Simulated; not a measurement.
# Scatterers in a Nb chain started as a zigzag, part 2 of 3

Wanted: T(E), conductance and thermopower of the chain with each of a few defects.

DFT RPBE, plane waves, PAW; relaxation of a chain's period (the session's first sound run).

So far. Step 2 (The relaxed wire): The cell's length comes to 2.854 Å with no moment. That is -48 % against the start, more than a small adjustment.

## 3. The perfect wire

This step: DFT RPBE, plane waves, PAW; channels and complex bands of a perfect chain.

At the relaxed period the Bloch states of the perfect chain are found at each energy: those that move forward count the open channels, and those that decay describe how a disturbance dies away inside the wire itself. An energy step of 0.035 eV is under the 0.039 eV that the program asks for its thermal average at 300 K.

File input.yaml:

```yaml
crystal:
  lattice:
    - [9.0, 0.0, 0.0]
    - [0.0, 7.5, 0.0]
    - [0.0, 0.0, 2.8537475133]
  atoms:
    - { symbol: Nb, position: [0.391726499, 0.5, 0.0] }
    - { symbol: Nb, position: [0.608273501, 0.5, 0.5] }
kpoints:
  mp_grid: { grid: [1, 1, 29] }
scf:
  occupations: { method: fermi_dirac, width: 0.05 }
hamiltonian:
  xc: rpbe
output:
  transmission:
    e_range: [-2, 2]
    de: 0.035
    kmesh: [1, 1]
    reduced_basis: true
    leads: [[0, 0]]
```

Started as:

```
$ dft run input.yaml --threads 4 --pin off --max-ram 8192MiB --backend cpu --events-out ev --progress --plain --runs-dir out
```

Numbers of over 12 decimals in the logs are rounded to 6 here.

What it wrote:

```text
[...]
Crystal: 2 atoms, lattice volume = 192.628 Å³
Basis set: ecut = 420 eV, 3771 PW (Γ)
Bands: 17, of which v1, the nominal top of the filled ones, is band 13 counted from 1 (12 counted from 0)
Symmetry: 8 space group operations
[...]
k-points: 15 of 29
[...]
SCF iter   1: F=—  HF=-9113.164378 eV  |F-HF|=—  |Δ(HF+E_count)|=         —  Δρ=6.91e-3  dr2=1.13e-1  ethr=1.77e-3  ⟨swp⟩=5.4  Hψ=1232  notcnv=0
[...]
SCF iter   8: F=-9113.154491 eV  HF=-9113.154491 eV  |F-HF|=3.71e-9  |Δ(HF+E_count)|=   1.23e-8  Δρ=1.46e-6  dr2=1.10e-8  ethr=3.85e-10  ⟨swp⟩=2.9  Hψ=716  notcnv=0
SCF 1 converged in 8 iterations: F = -9113.154491 eV  dr2 = 1.10e-8
[...]
transmission: 4 of 24 steps passed
transmission: 8 of 24 steps passed
[...]
transmission: 24 of 24 steps passed
SCF converged after 8 iterations
Free energy (F): -9113.154491 eV
[...]
Internal energy: -9113.140593 eV  (E = F + TS)
E sigma→0 (E₀):  -9113.147542 eV
Entropy (-TS):   -0.013898 eV (-6.949 meV/atom)
Fermi energy:    0.845838 eV
[...]
--- Band table (eV; the first three rows and the last of 15) ---
  k-point 0: bands = [... 9 lower, -2.2277, -0.6249, -0.3327, 0.8466, 0.9564, 1.5550, 1.9886, 2.2432]
  k-point 1: bands = [... 9 lower, -2.1850, -0.6217, -0.3149, 0.6203, 1.1646, 1.5807, 1.9026, 2.2297]
  k-point 2: bands = [... 9 lower, -2.0590, -0.6133, -0.2621, 0.3419, 1.3922, 1.6582, 1.6910, 2.1901]
  k-point 14: bands = [... 9 lower, -1.0940, -1.0515, -0.8782, 2.0827, 2.2789, 2.6824, 2.7250, 2.9750]
--- Transmission ---
  basis      : 595 plane waves across, 4 finite elements along
  points     : 1, standing for a mesh of 1 x 1
  filling    : by the input's occupations and mesh, since the crystals that have channels conduct as metals do. If one of these is a semiconductor, that mesh has misplaced its level
  energies   : 115 from -2.000000 to 1.990000 eV about the Fermi level, 0.035000 eV apart; the leads are filled to 0.000000 eV, and channels, transmission and decay are at -0.005000 eV
  crystal 0  : Nb2, at the sites [0, 0], period 2.8537 Å: whole cells are its period
    offset         : up to 0.0000 Å between an atom of the period and one for which it stands
    filled         : 6.7 meV under the level at which it is neutral
    channels       : 4.000000e0 a spin
    conductance    : 4.0405e14 S/m² at 300 K; may be off by some 0.0 % by where its bands' edges are placed, 1.7 % from the distance to neutral
```

Run time: 19 s. Hardware: 4 threads of AMD EPYC 9R14 (Zen 4), shared host; peak memory 0.8 GiB; 67 s of CPU time.

The column dr2 measures how far the density is from self-consistency, as an energy; F and HF (Harris–Foulkes) agree once it is small.

This step gave:

```yaml
energy_at_zero_smearing: -9113.1475 eV
channels_at_the_energy_nearest_the_fermi_level_one_spin: 4
conductance_of_the_lead_as_this_run_defines_it: 3.520 G₀
band_gap: 0 eV
```

The open channels of the lead, one spin by energy, zero at the Fermi level:

| energy (eV) | open channels of the lead, one spin |
| --- | --- |
| -2.000 | 2 |
| -1.790 | 4 |
| -1.615 | 4 |
| -1.405 | 3 |
| -1.195 | 5 |
| -0.985 | 6 |
| -0.810 | 6 |
| -0.600 | 4 |
| -0.390 | 4 |
| -0.215 | 4 |
| -0.005 | 4 |
| 0.205 | 4 |
| 0.415 | 4 |
| 0.590 | 4 |
| 0.800 | 5 |
| 1.010 | 7 |
| 1.185 | 8 |
| 1.395 | 8 |
| 1.605 | 4 |
| 1.815 | 8 |

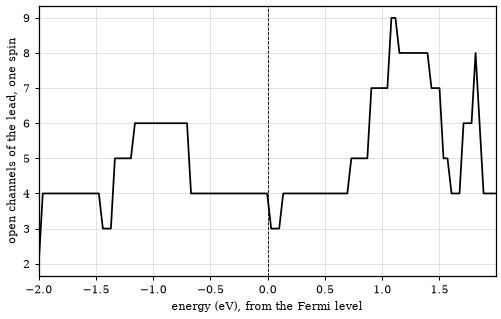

Open channels of the lead, one spin against energy.

The slowest values at each energy, most degenerate partners merged, listed up to 1.5 1/Å. The Im kz of the slowest decaying states by energy, zero at the Fermi level:

```csv
energy (eV),decay 1 (Å⁻¹),decay 2 (Å⁻¹),decay 3 (Å⁻¹),decay 4 (Å⁻¹)
-2.000,0.0367,0.103,0.504,0.606
-1.510,0.0706,0.233,0.324,0.748
-0.985,0.369,0.647,0.803,1.05
-0.495,0.0608,0.403,0.539,0.707
-0.005,0.128,0.383,0.409,0.594
0.485,0.124,0.226,0.318,0.457
1.010,0.123,0.296,0.717,0.815
1.500,0.110,0.123,0.207,0.582
```

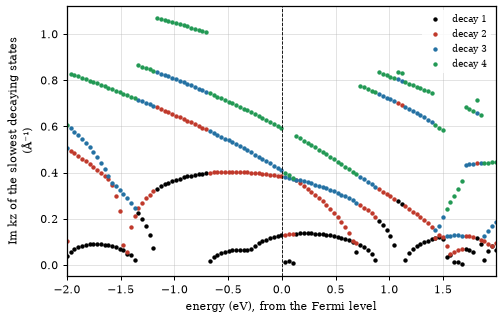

Im kz of the slowest decaying states against energy.

By hand: the program gives 4.0405 × 10^14 S/m² over the cell's cross-section of 67.50 Å² = 6.750 × 10^-19 m², so one cell conducts 2.727 × 10^-4 S. Divided by G0 = 2e²/h = 7.748 × 10^-5 S this is 3.52 G0, a resistance of 3.67 kΩ.

At the computed energy nearest the Fermi level there are 4 channels a spin, and the thermal average gives 3.52 G₀.

## 4. Relaxing the junction

This step: DFT RPBE, plane waves, PAW; relaxation of a junction in a chain, ends held.

System of this step: Nb chain started as a zigzag, CN placed at the side, top site. The cell holds 14 atoms: 12 Nb, 1 C and 1 N. Cell: a = 9.000 Å, b = 7.500 Å, c = 17.122 Å, α = 90.0°, β = 90.0°, γ = 90.0°. Regions: held atoms, 12 atoms (12 Nb); free atoms, 2 atoms (1 C and 1 N). Vacuum lies along a and b. The structure's axis is c.

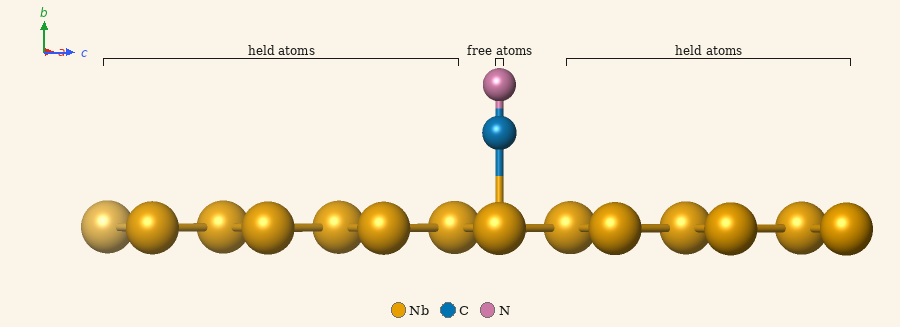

The cell of this step (niobium orange, carbon blue, nitrogen pink). Some periodic images of atoms are drawn too.

2 atoms at the defect are free to relax, while 12 stay where the perfect chain has them, so that the ends still repeat as a lead.

File input.yaml:

```yaml
crystal:
  lattice:
    - [9.0, 0.0, 0.0]
    - [0.0, 7.5, 0.0]
    - [0.0, 0.0, 17.1224850797]
  atoms:
    - { symbol: Nb, position: [0.391726499, 0.5, 0.0] }
    - { symbol: Nb, position: [0.608273501, 0.5, 0.083333333] }
    - { symbol: Nb, position: [0.391726499, 0.5, 0.166666667] }
    - { symbol: Nb, position: [0.608273501, 0.5, 0.25] }
    - { symbol: Nb, position: [0.391726499, 0.5, 0.333333333] }
    - { symbol: Nb, position: [0.608273501, 0.5, 0.416666667] }
    - { symbol: Nb, position: [0.391726499, 0.5, 0.5] }
    - { symbol: Nb, position: [0.608273501, 0.5, 0.583333333] }
    - { symbol: Nb, position: [0.391726499, 0.5, 0.666666667] }
    - { symbol: Nb, position: [0.608273501, 0.5, 0.75] }
    - { symbol: Nb, position: [0.391726499, 0.5, 0.833333333] }
    - { symbol: Nb, position: [0.608273501, 0.5, 0.916666667] }
    - { symbol: C, position: [0.391726499, 0.8104, 0.5] }
    - { symbol: "N", position: [0.391726499, 0.9664, 0.5], spin: 0.3 }
magnetization:
  spin_polarized: true
kpoints:
  mp_grid: { grid: [1, 1, 4] }
scf:
  occupations: { method: fermi_dirac, width: 0.05 }
hamiltonian:
  xc: rpbe
relax:
  constraints: [{ sites: [0, 1, 2, 3, 4, 5, 6, 7, 8, 9, 10, 11] }]
  f_tol: 0.03
  max_steps: 40
```

What it wrote:

```text
[...]
Crystal: 14 atoms, lattice volume = 1155.768 Å³
Basis set: ecut = 420 eV, 22619 PW (Γ), exchange–correlation on 128×108×240 points (8 copies of the dense FFT grid, shifted against one another)
Bands: 100, of which v1, the nominal top of the filled ones, is band 83 counted from 1 (82 counted from 0)
Symmetry: 2 space group operations
[...]
k-points: 3 of 4
[...]
Starting moments: Σ|m| = 0.3 μB on 1 of 14 sites
[...]
SCF iter   1: F=—  HF=-55327.178069 eV  |F-HF|=—  |Δ(HF+E_count)|=         —  Δρ=2.32e-2 (↑2.24e-2 ↓2.32e-2)  dr2=5.92e1  dr2_m=3.36e-2  M=0.023 μB ∫|m|=0.091 μB  β_m=0.30  ethr=3.10e-3  ⟨swp⟩=8.2  Hψ=2499  notcnv=0
[...]
SCF iter  26: F=-55316.548557 eV  HF=-55316.548557 eV  |F-HF|=3.77e-8  |Δ(HF+E_count)|=   6.56e-7  Δρ=1.97e-6 (↑1.97e-6 ↓1.67e-6)  dr2=4.35e-8  dr2_m=3.10e-8  M=0.896 μB ∫|m|=1.668 μB  ethr=1.24e-10  ⟨swp⟩=1.0  Hψ=1912  notcnv=0
at 8 of the mixer's solves, the last at iteration 19, it left a direction of its history that read negative out of its fit and stepped the other way along it
SCF 1 converged in 26 iterations: F = -55316.548557 eV  dr2 = 4.35e-8
[...]
relax step   1: F+E_penalty+E_count = -55316.54855706 eV  Δ(F+E_penalty+E_count) = +0.000e0 eV  max|allowed force component| = 2.447e0 eV/Å  Δτ_max = 0.0000 Å  (26 SCF iters, dr2 threshold 2.25e-5 eV, accepted)
[...]
SCF iter  10: F=-55316.660537 eV  HF=-55316.660537 eV  |F-HF|=2.53e-9  |Δ(HF+E_count)|=   1.52e-6  Δρ=3.21e-6 (↑3.21e-6 ↓2.64e-6)  dr2=1.69e-7  dr2_m=7.38e-8  M=0.860 μB ∫|m|=1.599 μB  ethr=1.52e-10  ⟨swp⟩=1.0  Hψ=1910  notcnv=0
SCF 2 converged in 10 iterations: F = -55316.660537 eV  dr2 = 1.69e-7
relax step   2: F+E_penalty+E_count = -55316.66053749 eV  Δ(F+E_penalty+E_count) = -1.120e-1 eV  max|allowed force component| = 1.648e-1 eV/Å  Δτ_max = 0.1925 Å  (10 SCF iters, dr2 threshold 1.00e-4 eV, accepted)
[...]
SCF iter  16: F=-55316.681977 eV  HF=-55316.681977 eV  |F-HF|=1.09e-8  |Δ(HF+E_count)|=   2.24e-8  Δρ=5.60e-7 (↑5.60e-7 ↓3.05e-7)  dr2=1.42e-8  dr2_m=1.19e-9  M=0.751 μB ∫|m|=1.383 μB  ethr=6.94e-12  ⟨swp⟩=1.0  Hψ=1907  notcnv=0
SCF 3 converged in 16 iterations: F = -55316.681977 eV  dr2 = 1.42e-8
relax step   3: F+E_penalty+E_count = -55316.68197732 eV  Δ(F+E_penalty+E_count) = -2.144e-2 eV  max|allowed force component| = 4.920e-1 eV/Å  Δτ_max = 0.1941 Å  (16 SCF iters, dr2 threshold 1.70e-6 eV, accepted)
[... from here on, the SCF cycles and remarks between the steps are left out ...]
relax step   4: F+E_penalty+E_count = -55316.70037203 eV  Δ(F+E_penalty+E_count) = -1.839e-2 eV  max|allowed force component| = 3.441e-1 eV/Å  Δτ_max = 0.1981 Å  (18 SCF iters, dr2 threshold 1.51e-5 eV, accepted)
relax step   5: F+E_penalty+E_count = -55316.71475401 eV  Δ(F+E_penalty+E_count) = -1.438e-2 eV  max|allowed force component| = 6.367e-2 eV/Å  Δτ_max = 0.1902 Å  (13 SCF iters, dr2 threshold 5.79e-5 eV, accepted)
relax step   6: F+E_penalty+E_count = -55316.72057984 eV  Δ(F+E_penalty+E_count) = -5.826e-3 eV  max|allowed force component| = 4.084e-2 eV/Å  Δτ_max = 0.1571 Å  (13 SCF iters, accepted)
relax step   7: F+E_penalty+E_count = -55316.72505160 eV  Δ(F+E_penalty+E_count) = -4.472e-3 eV  max|allowed force component| = 2.207e-1 eV/Å  Δτ_max = 0.1983 Å  (12 SCF iters, accepted)
relax step   8: F+E_penalty+E_count = -55316.72697302 eV  Δ(F+E_penalty+E_count) = -1.921e-3 eV  max|allowed force component| = 3.680e-1 eV/Å  Δτ_max = 0.1952 Å  (8 SCF iters, dr2 threshold 2.00e-5 eV, accepted)
relax step   9: F+E_penalty+E_count = -55316.72834829 eV  Δ(F+E_penalty+E_count) = -1.375e-3 eV  max|allowed force component| = 1.997e-1 eV/Å  Δτ_max = 0.0893 Å  (7 SCF iters, dr2 threshold 1.00e-4 eV, accepted)
relax step  10: F+E_penalty+E_count = -55316.72927220 eV  Δ(F+E_penalty+E_count) = -9.239e-4 eV  max|allowed force component| = 8.418e-2 eV/Å  Δτ_max = 0.1059 Å  (8 SCF iters, dr2 threshold 1.18e-5 eV, accepted)
relax step  11: F+E_penalty+E_count = -55316.72982986 eV  Δ(F+E_penalty+E_count) = -5.577e-4 eV  max|allowed force component| = 1.978e-1 eV/Å  Δτ_max = 0.1565 Å  (9 SCF iters, dr2 threshold 1.26e-6 eV, accepted)
relax step  12: F+E_penalty+E_count = -55316.73017013 eV  Δ(F+E_penalty+E_count) = -3.403e-4 eV  max|allowed force component| = 1.135e-1 eV/Å  Δτ_max = 0.0439 Å  (7 SCF iters, dr2 threshold 6.95e-6 eV, accepted)
relax step  13: F+E_penalty+E_count = -55316.73045009 eV  Δ(F+E_penalty+E_count) = -2.800e-4 eV  max|allowed force component| = 4.634e-2 eV/Å  Δτ_max = 0.0726 Å  (8 SCF iters, dr2 threshold 4.25e-6 eV, accepted)
relax step  14: F+E_penalty+E_count = -55316.73056495 eV  Δ(F+E_penalty+E_count) = -1.149e-4 eV  max|allowed force component| = 4.463e-2 eV/Å  Δτ_max = 0.0670 Å  (9 SCF iters, accepted)
SCF iter   1: F=—  HF=-55316.735777 eV  |F-HF|=—  |Δ(HF+E_count)|=         —  Δρ=8.86e-4 (↑7.54e-4 ↓8.86e-4)  dr2=1.65e-2  dr2_m=1.98e-4  M=-0.000 μB ∫|m|=0.005 μB  β_m=0.65  ethr=1.00e-4  ⟨swp⟩=3.5  Hψ=1090  notcnv=0
[...]
SCF iter  21: F=-55316.730615 eV  HF=-55316.730615 eV  |F-HF|=8.59e-10  |Δ(HF+E_count)|=  9.46e-11  Δρ=1.79e-7 (↑1.79e-7 ↓1.45e-7)  dr2=1.17e-9  dr2_m=8.98e-11  M=0.000 μB ∫|m|=0.000 μB  ethr=1.00e-12  ⟨swp⟩=1.0  Hψ=1423  notcnv=0
[...]
SCF 15 converged in 21 iterations: F = -55316.730615 eV  dr2 = 1.17e-9
relax step  15: F+E_penalty+E_count = -55316.73061481 eV  Δ(F+E_penalty+E_count) = -4.985e-5 eV  max|allowed force component| = 7.658e-3 eV/Å  Δτ_max = 0.0427 Å  (21 SCF iters, accepted)
SCF converged after 21 iterations
Magnetization: 0.0000 μB (82.5000 up, 82.5000 down)
Absolute magnetization: 0.0001 μB (∫|ρ↑−ρ↓|, with the PAW one-centre terms)
[...]
Per-site moments (μB) at R_I (Å): [(-5.007380117108627e-6, 0.996362), (2.920535264495892e-6, 0.996362), (9.869946895029584e-7, 0.996362), (-3.5859060660153796e-6, 0.996362), (1.2767409935887727e-6, 0.996362), (3.288763379314729e-6, 0.996362), (-3.713347041621309e-6, 0.914075), (3.2887633793085622e-6, 0.996362), (1.2767409936319367e-6, 0.996362), (-3.585906066081428e-6, 0.996362), (9.869946894807525e-7, 0.996362), (2.9205352645207354e-6, 0.996362), (5.140157732659445e-7, 0.487070), (-6.632312426141821e-7, 0.487070)]
Free energy (F): -55316.730615 eV
[...]
Internal energy: -55316.633050 eV  (E = F + TS)
E sigma→0 (E₀):  -55316.681832 eV
Entropy (-TS):   -0.097565 eV (-6.969 meV/atom)
Fermi energy:    0.797933 eV
[...]
--- Forces (eV/Å), atoms counted from 1 ---
  atom   1  Nb    -0.00645804    -0.00021518     0.00000000
  atom   2  Nb    -0.06032002     0.01902640     0.02715394
  atom   3  Nb     0.09207567    -0.04540865     0.01282578
  atom   4  Nb     0.04579304     0.02003524     0.04901030
  atom   5  Nb     0.00732890     0.09152443     0.18168949
  atom   6  Nb     0.59290072     0.01549097    -0.48734244
  atom   7  Nb    -1.34946099    -0.20030401     0.00000000
  atom   8  Nb     0.59290072     0.01549097     0.48734244
  atom   9  Nb     0.00732890     0.09152443    -0.18168949
  atom  10  Nb     0.04579304     0.02003524    -0.04901030
  atom  11  Nb     0.09207567    -0.04540865    -0.01282578
  atom  12  Nb    -0.06032002     0.01902640    -0.02715394
  atom  13  C     -0.00376195     0.00684851     0.00000000
  atom  14  N      0.00412693    -0.00765827    -0.00000000
  max |Σ_I F_I| component: 7.83e-6 eV/Å
--- Relaxed structure (15 steps of the walk, 15 accepted, 0 SCFs on fresh bases) ---
  F+E_penalty+E_count = -55316.73061481 eV   max|allowed force component| = 7.658e-3 eV/Å
  atoms:
    - { symbol: Nb, position: [0.391726499, 0.500000, 0.0] }
    - { symbol: Nb, position: [0.608274, 0.500000, 0.083333] }
    - { symbol: Nb, position: [0.391726499, 0.500000, 0.166667] }
    - { symbol: Nb, position: [0.608274, 0.500000, 0.250000] }
    - { symbol: Nb, position: [0.391726499, 0.500000, 0.333333] }
    - { symbol: Nb, position: [0.608274, 0.500000, 0.416667] }
    - { symbol: Nb, position: [0.391726499, 0.500000, 0.500000] }
    - { symbol: Nb, position: [0.608274, 0.500000, 0.583333] }
    - { symbol: Nb, position: [0.391726499, 0.500000, 0.666667] }
    - { symbol: Nb, position: [0.608274, 0.500000, 0.750000] }
    - { symbol: Nb, position: [0.391726499, 0.500000, 0.833333] }
    - { symbol: Nb, position: [0.608274, 0.500000, 0.916667] }
    - { symbol: C, position: [0.269376, 0.756397, 0.500000] }
    - { symbol: N, position: [0.195865, 0.886800, 0.500000] }
```

Run time: 3.8 min. Hardware: 4 threads; peak memory 2.3 GiB; 14 min of CPU time.

The steps of the relaxation:

```
step  energy less that of the first step (eV)  largest force component (eV/Å)
   1                                   0.0000                          2.4469
   2                                  -0.1120                          0.1648
   3                                  -0.1334                          0.4920
   4                                  -0.1518                          0.3441
   5                                  -0.1662                          0.0637
   6                                  -0.1720                          0.0408
   7                                  -0.1765                          0.2207
   8                                  -0.1784                          0.3680
   9                                  -0.1798                          0.1997
  10                                  -0.1807                          0.0842
  11                                  -0.1813                          0.1978
  12                                  -0.1816                          0.1135
  13                                  -0.1819                          0.0463
  14                                  -0.1820                          0.0446
  15                                  -0.1821                          0.0077
```

The run keeps the 2 symmetry operations that it works with, so distortions that break them were not tested.

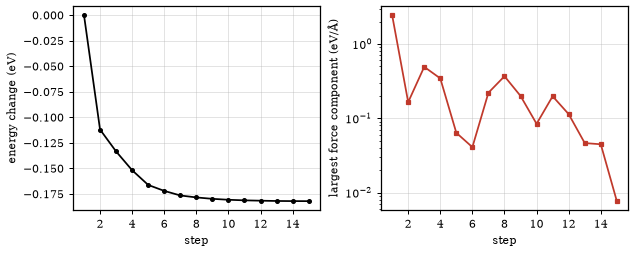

Energy and largest force along the relaxation.

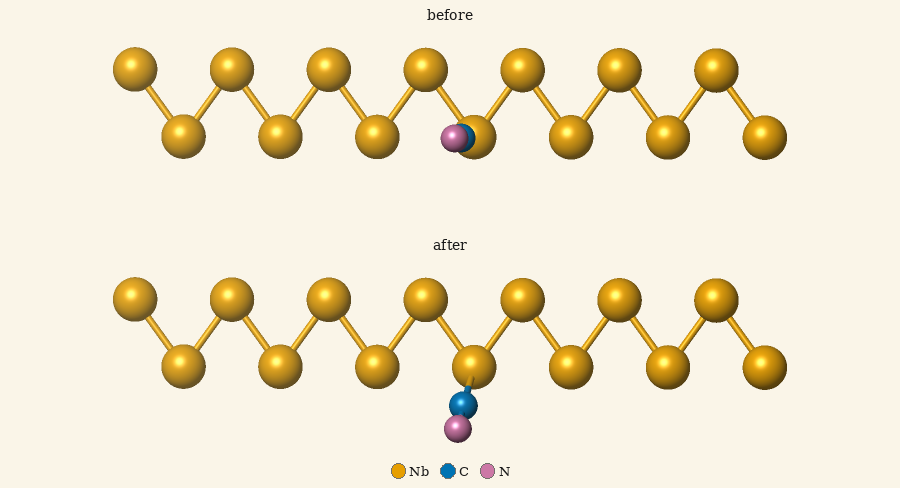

Before and after, at one scale.

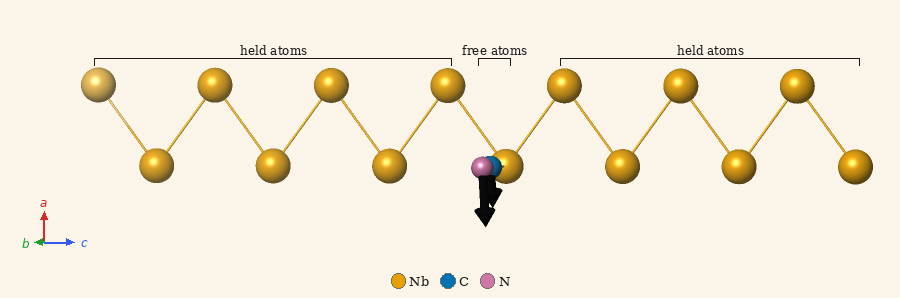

Displacements in the relaxation, scaled; the longest in the cell stands for 1.86 Å. Some periodic images of atoms are drawn too.

The atoms that moved most (Å):

```
atom      dx      dy     dz  length
 N14  -1.763  -0.597  0.000   1.861
 C13  -1.101  -0.405  0.000   1.173
```

Final coordinates:

```cif
data_structure
_symmetry_space_group_name_H-M 'P 1'
_symmetry_Int_Tables_number 1
_cell_length_a 9.0000
_cell_length_b 7.5000
_cell_length_c 17.1225
_cell_angle_alpha 90.000
_cell_angle_beta 90.000
_cell_angle_gamma 90.000
_cell_volume 1155.77
loop_
_atom_site_label
_atom_site_type_symbol
_atom_site_fract_x
_atom_site_fract_y
_atom_site_fract_z
_atom_site_occupancy
Nb1 Nb 0.39173 0.50000 0.00000 1
Nb2 Nb 0.60827 0.50000 0.08333 1
Nb3 Nb 0.39173 0.50000 0.16667 1
Nb4 Nb 0.60827 0.50000 0.25000 1
Nb5 Nb 0.39173 0.50000 0.33333 1
Nb6 Nb 0.60827 0.50000 0.41667 1
Nb7 Nb 0.39173 0.50000 0.50000 1
Nb8 Nb 0.60827 0.50000 0.58333 1
Nb9 Nb 0.39173 0.50000 0.66667 1
Nb10 Nb 0.60827 0.50000 0.75000 1
Nb11 Nb 0.39173 0.50000 0.83333 1
Nb12 Nb 0.60827 0.50000 0.91667 1
C13 C 0.26938 0.75640 0.50000 1
N14 N 0.19587 0.88680 0.50000 1
```

This step gave:

```
energy at zero smearing : -55316.6818 eV
```

The largest force component on a free atom ends at 0.008 eV/Å, under the limit of 0.03. C ends nearest to N at 1.18 Å and Nb at 2.22 Å.

(Part 2 of 3 ends here.)

[Logs are printed without paths, hosts, clocks, repeated set-up lines and the standing remarks that a program may print on its own settings, such as how far it seeks lower states.]

[Hosts, paths, dates, database ids (printed as entryN), source tags and the programs' standing remarks are cut or masked in the printed files.]
